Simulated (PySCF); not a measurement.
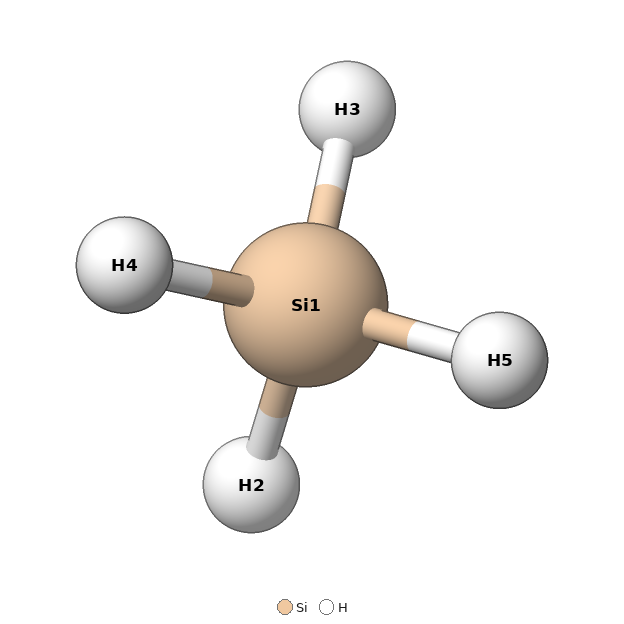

Computed geometry: GFN2-xTB optimisation. No frequency run is at hand to confirm it as a minimum. Properties computed with B3LYP/pcJ-1 indirect spin-spin coupling, non-relativistic, gas phase (PySCF 2.14.0). Isotopes: 1H, 29Si.

Give the spin–spin coupling constants of these pairs, with the number of bonds between them: Si1/H2, H2/H3, H2/H4, H2/H5, H3/H5, H3/H4, H4/H5.

| pair | bonds apart | J (Hz) |
| --- | --- | --- |
| Si1, H2 | 1 | −210.2 |
| H2, H3 | 2 | 1.7 |
| H2, H4 | 2 | 1.7 |
| H2, H5 | 2 | 1.7 |
| H3, H5 | 2 | 1.8 |
| H3, H4 | 2 | 1.7 |
| H4, H5 | 2 | 1.7 |

The geometry is semi-empirical. Around Si such bond lengths and angles can be off by a tenth of an ångström or more and by several degrees, and values that hang on the shape move with them.

Cost: the B3LYP/pcJ-1 indirect spin-spin coupling run behind this (5 atoms in its input) took 2 s on one thread (processor not recorded).
